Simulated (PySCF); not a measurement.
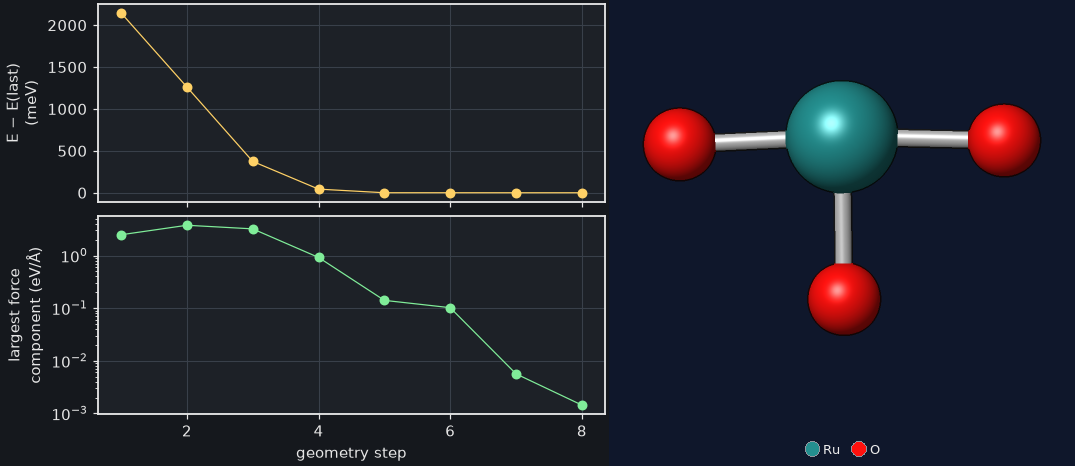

Beside the plot: the molecule at the start.

History of a geometry optimisation. The start has point group C2v, which is kept. A held symmetry can leave a saddle point.

System: RuO3 molecule, multiplicity 3.
Method: PySCF 2.14.0, UKS-based PBE0, Ru def2-SVP with ECP28, O def2-SVP; non-relativistic Hamiltonian with scalar-relativistic core potentials; density fitting.

> How did it end, and what did it gain?

The optimisation met its thresholds at geometry 8, counting the start as the first. The energy fell by about 2100 meV from the first step to the last. The largest force component goes from about 2.5 eV/Å at the start to 1.4 × 10⁻³ eV/Å at the end, with a peak of 3.8 eV/Å at step 2.

> By which step was nine tenths of the energy gained?

By step 4 of 8.

Timing: the PySCF run behind this (4 atoms in its input) took 9.9 s of wall time on 4 threads (processor not recorded).
